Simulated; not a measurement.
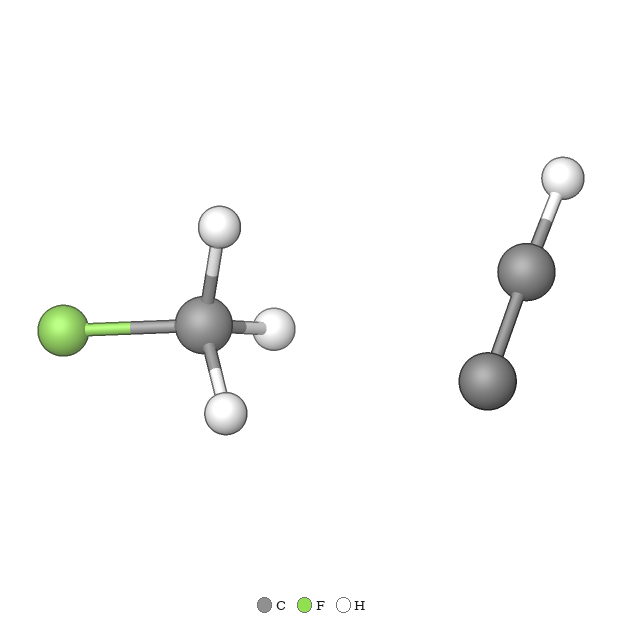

Source: calculation with the program.

Every bond is drawn as one stick, whatever its order.

State: charge −1, singlet.

**What is the molecular formula?**

C₃H₄F⁻, 8 atoms: 3 carbon, 4 hydrogen and 1 fluorine. Judged by distances it falls into 2 fragments: CH3F, C2H.

**How many bonds of each kind are drawn?**

4 C–H, 1 C–C, 1 C–F. Sticks follow a distance rule.

**How many sets of symmetry-equivalent atoms are there?**

7: 1 C, 1 C, 1 C, 1 F, 2 H, 1 H, 1 H.

**Give the symmetry (Schoenflies symbol).**

Cs.

Time and hardware: the run behind this (8 atoms in its input) took 1.9 min of wall time on 2 threads of Arm Neoverse V2. The host was shared, and the program was a development build.
